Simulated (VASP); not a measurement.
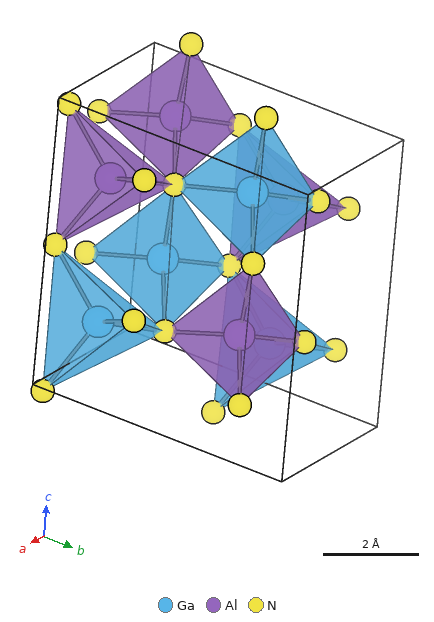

Fig. 1: The structure as given in the input (polyhedral view of the cell of the calculation, set on other vectors, seen slightly off an axis; polyhedra are completed across the faces of the cell).

Band-structure run of AlGaN2 (part 1 of 2)

- system: AlGaN2 (P1, 16 atoms in the cell)
- method: Kohn-Sham DFT of a periodic cell, LDA, VASP PAW LDA potentials, recommended, no spin polarisation (VASP 6.6.1)

**OSZICAR**
```
N       E                     dE             d eps       ncg     rms          rms(c)
DAV:   1     0.992583658443E+03    0.99258E+03   -0.31642E+04  2114   0.175E+03
DAV:   2     0.700383780416E+02   -0.92255E+03   -0.86421E+03  2040   0.531E+02
DAV:   3    -0.123487829904E+03   -0.19353E+03   -0.18840E+03  2120   0.182E+02
DAV:   4    -0.138649749207E+03   -0.15162E+02   -0.15046E+02  2600   0.564E+01
DAV:   5    -0.138968246542E+03   -0.31850E+00   -0.31764E+00  2272   0.842E+00    0.233E+01
DAV:   6    -0.120948233518E+03    0.18020E+02   -0.54607E+01  3632   0.653E+01    0.870E+00
DAV:   7    -0.121001457001E+03   -0.53223E-01   -0.85018E+00  2124   0.113E+01    0.626E+00
DAV:   8    -0.120811855070E+03    0.18960E+00   -0.14055E+00  2774   0.118E+01    0.143E+00
DAV:   9    -0.120738915942E+03    0.72939E-01   -0.36457E-01  3180   0.811E+00    0.507E-01
DAV:  10    -0.120740723022E+03   -0.18071E-02   -0.35914E-02  2208   0.152E+00    0.183E-01
[... 118 further cycles ...]
DAV:   1     0.144347165733E+05    0.26991E+04     1652
DAV:   2     0.478129588040E+04   -0.96534E+04     1588
DAV:   3     0.280705524620E+04   -0.19742E+04     1728
DAV:   4     0.265972605924E+04   -0.14733E+03     1856
DAV:   5     0.265425142841E+04   -0.54746E+01     1888
DAV:   6     0.265405836144E+04   -0.19307E+00     2134
DAV:   7     0.265405382697E+04   -0.45345E-02     1976
DAV:   8     0.265405375735E+04   -0.69614E-04     2080
DAV:   9     0.265405375604E+04   -0.13173E-05     1744
DAV:  10     0.265405375601E+04   -0.23081E-07     1160
```

**Parts of OUTCAR**
```
EDIFF = 1E-7
   ENCUT = 300
   GGA = CA
   ISIF = 2
   ISMEAR = 0
   LASPH = True
   LREAL = False
   NELM = 100
   PREC = Accurate

 ion  position               nearest neighbor table
   1  0.081  0.582  0.165-  13 1.88  14 1.89   9 1.89  16 1.90   7 3.03   8 3.03   6 3.04   7 3.04
                             5 3.05   5 3.06   6 3.07
   2  0.586  0.082  0.167-  13 1.88  14 1.89  15 1.89  11 1.90   8 3.02   7 3.02   6 3.05   7 3.05
                             5 3.05   5 3.06   6 3.06
   3  0.169  0.167  0.335-   9 1.88  10 1.89  13 1.89  11 1.89   8 3.03   6 3.04   5 3.04   7 3.05
                             7 3.06   8 3.07
   4  0.167  0.165  0.832-   9 1.88  10 1.89  12 1.89  15 1.89   5 3.02   6 3.02   6 3.03   7 3.04
                             5 3.04   8 3.05   8 3.06   7 3.07
   5  0.081  0.584  0.667-  14 1.84  15 1.84  10 1.84  16 1.84   4 3.02   8 3.02   7 3.02   8 3.04
                             3 3.04   4 3.04   6 3.05   1 3.05   2 3.05   2 3.06   1 3.06   6 3.07
   6  0.586  0.084  0.668-  13 1.83  15 1.84  16 1.84  12 1.85   8 3.02   7 3.02   4 3.02   4 3.03
                             3 3.04   1 3.04   8 3.04   5 3.05   2 3.05   2 3.06   5 3.07   1 3.07
   7  0.667  0.668  0.335-   9 1.83  11 1.84  12 1.84  14 1.85   6 3.02   5 3.02   2 3.02   1 3.03
                             4 3.04   8 3.04   1 3.04   2 3.05   3 3.05   3 3.06   4 3.07   8 3.07
   8  0.665  0.666  0.831-  10 1.84  11 1.84  12 1.85  16 1.86   6 3.02   5 3.02   2 3.02   1 3.03
                             3 3.03   6 3.04   7 3.04   5 3.04   4 3.05   4 3.06   7 3.07   3 3.07
   9  0.280  0.398  0.169-   7 1.83   4 1.88   3 1.88   1 1.89
  10  0.275  0.404  0.670-   8 1.84   5 1.84   4 1.89   3 1.89
  11  0.772  0.883  0.163-   7 1.84   8 1.84   3 1.89   2 1.90
  12  0.766  0.889  0.664-   7 1.84   8 1.85   6 1.85   4 1.89
  13  0.362  0.979  0.340-   6 1.83   2 1.88   1 1.88   3 1.89
  14  0.856  0.482  0.340-   5 1.84   7 1.85   1 1.89   2 1.89
  15  0.357  0.971  0.827-   6 1.84   5 1.84   2 1.89   4 1.89
  16  0.850  0.475  0.826-   6 1.84   5 1.84   8 1.86   1 1.90

  LATTYP: Found a triclinic cell.
 ALAT       =     6.1112586672
 B/A-ratio  =     1.1836194196
 C/A-ratio  =     1.0000072950
 COS(alpha) =     0.0004718310
 COS(beta)  =     0.5006214330
 COS(gamma) =     0.6330949074

  Lattice vectors:

 A1 = (  -3.0575394531,   5.2914018265,   0.0013040215)
 A2 = (  -0.0017059251,   5.2892049821,  -4.9342119425)
 A3 = (  -6.1113028560,   0.0021802761,   0.0002228959)

Analysis of symmetry for initial positions (statically):
=====================================================================
 Subroutine PRICEL returns:
 Original cell was already a primitive cell.

 Routine SETGRP: Setting up the symmetry group for a
 triclinic supercell.

 Subroutine GETGRP returns: Found  1 space group operations
 (whereof  1 operations were pure point group operations)
 out of a pool of  2 trial point group operations.

The static configuration has the point symmetry C_1 .

Analysis of symmetry for dynamics (positions and initial velocities):
=====================================================================
 Subroutine PRICEL returns:
 Original cell was already a primitive cell.

 Routine SETGRP: Setting up the symmetry group for a
 triclinic supercell.

 Subroutine GETGRP returns: Found  1 space group operations
 (whereof  1 operations were pure point group operations)
 out of a pool of  2 trial point group operations.

The dynamic configuration has the point symmetry C_1 .

 Subroutine INISYM returns: Found  1 space group operations
 (whereof  1 operations are pure point group operations),
 and found     1 'primitive' translations

----------------------------------------------------------------------------------------

                                     Primitive cell

  volume of cell :     159.5650

  direct lattice vectors                    reciprocal lattice vectors
     3.055469328  0.000016568  4.935293068     0.163668655  0.094547966  0.101293656
     3.055833528 -0.002196844 -4.935515964     0.163661281  0.094593639 -0.101323991
    -3.057539453  5.291401826  0.001304021     0.000067435  0.189024813 -0.000042384

  length of vectors
     5.804568070  5.804949716  6.111258667     0.214446150  0.214474993  0.189024830

  position of ions in fractional coordinates (direct lattice)
     0.081110987  0.582385601  0.165447969
     0.585867924  0.082159576  0.166580649
     0.168818368  0.167245622  0.335303277
     0.167013268  0.165264978  0.831512282
     0.081258264  0.583945808  0.666945030
     0.585896763  0.083545894  0.668058266
     0.667210858  0.667746454  0.334916082
     0.665295259  0.666010464  0.831453132
     0.279573865  0.397520170  0.168761014
     0.274686642  0.403948190  0.670203511
     0.771619122  0.883478160  0.163455389
     0.766258701  0.889371306  0.664283285
     0.362427985  0.978764072  0.340282577
     0.856045963  0.482401476  0.339555123
     0.356739288  0.971355486  0.827014612
     0.850176763  0.474856724  0.826227800

  ion indices of the primitive-cell ions
   primitive index   ion index
                 1           1
                 2           2
                 3           3
                 4           4
                 5           5
                 6           6
                 7           7
                 8           8
                 9           9
                10          10
                11          11
                12          12
                13          13
                14          14
                15          15
                16          16

----------------------------------------------------------------------------------------

 KPOINTS: k-points

Automatic generation of k-mesh.
 Grid dimensions read from file:
 generate k-points for:    3    3    3

 Generating k-lattice:

  Cartesian coordinates                     Fractional coordinates (reciprocal lattice)
     0.054556218  0.031515989  0.033764552     0.333333333  0.000000000 -0.000000000
     0.054553760  0.031531213 -0.033774664     0.000000000  0.333333333  0.000000000
     0.000022478  0.063008271 -0.000014128     0.000000000  0.000000000  0.333333333

  Length of vectors
     0.071482050  0.071491664  0.063008277

  Shift w.r.t. Gamma in fractional coordinates (k-lattice)
     0.000000000  0.000000000  0.000000000

 Subroutine IBZKPT returns following result:
 ===========================================

 Found     14 irreducible k-points:

 Following reciprocal coordinates:
            Coordinates               Weight
  0.000000  0.000000  0.000000      1.000000
  0.333333  0.000000  0.000000      2.000000
 -0.000000  0.333333 -0.000000      2.000000
  0.333333  0.333333 -0.000000      2.000000
 -0.333333  0.333333 -0.000000      2.000000
  0.000000 -0.000000  0.333333      2.000000
  0.333333  0.000000  0.333333      2.000000
 -0.333333 -0.000000  0.333333      2.000000
  0.000000  0.333333  0.333333      2.000000
  0.333333  0.333333  0.333333      2.000000
 -0.333333  0.333333  0.333333      2.000000
  0.000000 -0.333333  0.333333      2.000000
  0.333333 -0.333333  0.333333      2.000000
 -0.333333 -0.333333  0.333333      2.000000
   k-points           NKPTS =     14   k-points in BZ     NKDIM =     14   number of bands    NBANDS=     66
   number of dos      NEDOS =    301   number of ions     NIONS =     16
   total plane-waves  NPLWV =  46656
   dimension x,y,z NGX =    36 NGY =   36 NGZ =   36
   dimension x,y,z NGXF=    72 NGYF=   72 NGZF=   72
   ions per type =               4   4   8
   NGX,Y,Z   is equivalent  to a cutoff of  10.31, 10.31,  9.79 a.u.
   NGXF,Y,Z  is equivalent  to a cutoff of  20.62, 20.62, 19.59 a.u.
 SYSTEM =  unknown system
   PREC   = accura    normal or accurate (medium, high low for compatibility)
   ISTART =      0    job   : 0-new  1-cont  2-samecut
   ICHARG =      2    charge: 1-file 2-atom 10-const
   ISPIN  =      1    spin polarized calculation?
   LNONCOLLINEAR =      F non collinear calculations
   LSORBIT =      F    spin-orbit coupling
   LASPH  =      T    aspherical Exc in radial PAW
   ENCUT  =  300.0 eV  22.05 Ry    4.70 a.u.   8.20  8.20  8.63*2*pi/ulx,y,z
   NELM   =    100;   NELMIN=  2; NELMDL= -5     # of ELM steps
   EDIFF  = 0.1E-06   stopping-criterion for ELM
   LREAL  =      F    real-space projection
   EDIFFG = 0.1E-05   stopping-criterion for IOM
   NSW    =      0    number of steps for IOM
   IBRION =     -1    ionic relax: 0-MD 1-quasi-New 2-CG
   NFREE  =      0    steps in history (QN), initial steepest desc. (CG)
   ISIF   =      2    stress and relaxation
   ISYM   =      2    0-nonsym 1-usesym 2-fastsym
   POTIM  = 0.5000    time-step for ionic-motion
   TEBEG  =    0.0;   TEEND  =   0.0 temperature during run
   PSTRESS=    0.0 pullay stress
   NELECT =     104.0000    total number of electrons
   NUPDOWN=      -1.0000    fix difference up-down
   EMIN   =  10.00;   EMAX   =-10.00  energy-range for DOS
   EFERMI =   0.00;   METHOD = LEGACY
   ISMEAR =     0;   SIGMA  =   0.02  broadening in eV -4-tet -1-fermi 0-gaus
   EFERMI_NEDOS =   21; number of points for ismear=-14 and -15
   IALGO  =     38    algorithm
   IMIX   =      4    mixing-type and parameters
     AMIX     =   0.40;   BMIX     =  1.00
     AMIX_MAG =   1.60;   BMIX_MAG =  1.00
  volume/ion in A,a.u.               =       9.97        67.30
  Fermi-wavevector in a.u.,A,eV,Ry     =   1.419406  2.682289 27.411847  2.014714
  Thomas-Fermi vector in A             =   2.540430
   LORBIT       =      0    0 simple, 1 ext, 2 COOP (PROOUT), +10 PAW based schemes
   GGA     = CA    functional components
   LHFCALC =     F    Hartree Fock is set to
   AEXX    =    0.0000 exact exchange contribution
   IVDW    =     0    specifies the selected vdW correction
   LEPSILON=     F    determine dielectric tensor
   LRPA    =     F    only Hartree local field effects (RPA)
 non-spin polarized calculation
 Gauss-broadening in eV      SIGMA  =   0.02
  energy-cutoff  :      300.00
  volume of cell :      159.57
 maximum number of plane-waves:      1888
 NGX is ok and might be reduce to    36
   NGX = 17   NGY = 17   NGZ = 17

 number of electron     103.9999970 magnetization

 Free energy of the ion-electron system (eV)
  ---------------------------------------------------
  ext. energy  EPLUGINS =         0.00000000
  ---------------------------------------------------
  free energy    TOTEN  =      -120.74102384 eV

  energy without entropy =     -120.74102384  energy(sigma->0) =     -120.74102384

 E-fermi :   6.5844     XC(G=0): -12.1611     alpha+bet :-15.9407

 val. band max:        6.4940713079   @ k =   0.0000   0.0000   0.0000
 cond. band min:      10.0483417034   @ k =   0.0000   0.0000   0.0000
 fundamental gap:      3.5542703955
 Fermi energy:         6.5843515729

 k-point     1 :       0.0000    0.0000    0.0000
  band No.  band energies     occupation
      1      -9.7933      2.00000
      2      -8.4768      2.00000
      3      -8.3999      2.00000
      4      -8.1472      2.00000
      5      -8.1225      2.00000
      6      -8.0301      2.00000
      7      -7.7826      2.00000
      8      -7.5727      2.00000
      9      -6.7422      2.00000
     10      -6.7008      2.00000
     11      -6.6936      2.00000
     12      -6.6673      2.00000
     13      -6.6221      2.00000
     14      -6.6028      2.00000
     15      -6.5850      2.00000
     16      -6.5299      2.00000
     17      -6.5097      2.00000
     18      -6.4979      2.00000
     19      -6.4589      2.00000
     20      -6.4279      2.00000
     21      -6.3882      2.00000
     22      -5.9801      2.00000
     23      -5.8487      2.00000
     24      -5.5657      2.00000
     25      -5.4463      2.00000
     26      -5.3960      2.00000
     27      -5.1657      2.00000
     28      -4.9477      2.00000
     29      -0.7926      2.00000
     30      -0.5577      2.00000
     31      -0.3763      2.00000
     32      -0.0282      2.00000
     33       0.2377      2.00000
     34       0.3062      2.00000
     35       1.5185      2.00000
     36       2.3581      2.00000
     37       3.7934      2.00000
     38       4.1348      2.00000
     39       4.4948      2.00000
     40       4.5440      2.00000
     41       4.5795      2.00000
     42       4.6163      2.00000
     43       4.6617      2.00000
     44       4.7084      2.00000
     45       4.7382      2.00000
     46       4.8575      2.00000
     47       5.3893      2.00000
     48       5.5021      2.00000
     49       5.6215      2.00000
     50       6.3474      2.00000
     51       6.4015      2.00000
     52       6.4941      2.00000
     53      10.0483      0.00000
     54      11.3030      0.00000
     55      11.4239      0.00000
     56      11.4642      0.00000
     57      11.7049      0.00000
     58      11.9682      0.00000
     59      12.3076      0.00000
     60      12.4888      0.00000
     61      13.8740      0.00000
     62      14.5600      0.00000
     63      15.3372      0.00000
     64      15.4831      0.00000

 k-point     2 :       0.3333    0.0000    0.0000
  band No.  band energies     occupation
      1      -9.3592      2.00000
      2      -8.4974      2.00000
      3      -8.4667      2.00000
      4      -8.3424      2.00000
      5      -8.1065      2.00000
      6      -8.0363      2.00000
      7      -7.8829      2.00000
      8      -7.6238      2.00000
      9      -6.7239      2.00000
     10      -6.7009      2.00000
     11      -6.6706      2.00000
     12      -6.6609      2.00000
     13      -6.6195      2.00000
     14      -6.6044      2.00000
     15      -6.5829      2.00000
     16      -6.5592      2.00000
     17      -6.5278      2.00000
     18      -6.4996      2.00000
     19      -6.4703      2.00000
     20      -6.4419      2.00000
     21      -6.4080      2.00000
     22      -6.1995      2.00000
     23      -5.9946      2.00000
     24      -5.8854      2.00000
     25      -5.5351      2.00000
     26      -5.4059      2.00000
     27      -5.2531      2.00000
     28      -4.9235      2.00000
     29       0.0061      2.00000
     30       0.1022      2.00000
     31       0.3747      2.00000
     32       0.6777      2.00000
     33       0.9743      2.00000
     34       1.4553      2.00000
     35       1.6456      2.00000
     36       2.5771      2.00000
     37       2.8073      2.00000
     38       3.1854      2.00000
     39       3.3490      2.00000
     40       3.8650      2.00000
     41       3.9221      2.00000
     42       4.1786      2.00000
     43       4.3950      2.00000
     44       4.4664      2.00000
     45       4.6601      2.00000
     46       4.8453      2.00000
     47       5.0565      2.00000
     48       5.1660      2.00000
     49       5.3342      2.00000
     50       5.3550      2.00000
     51       6.0660      2.00000
     52       6.1253      2.00000
     53      11.4885      0.00000
     54      11.7508      0.00000
     55      12.1479      0.00000
     56      12.2706      0.00000
     57      12.7750      0.00000
     58      13.2355      0.00000
     59      13.5280      0.00000
     60      13.6334      0.00000
     61      14.5864      0.00000
     62      14.7281      0.00000
     63      15.1974      0.00000
     64      15.4462      0.00000
```

The LDA band structure behind this (16 atoms in its input) took 10 min on one MPI rank of Intel Xeon Platinum 8488C (Sapphire Rapids). The command was `mpirun -np 1 vasp_std > vasp.out`. The host was shared, so the time is rough.
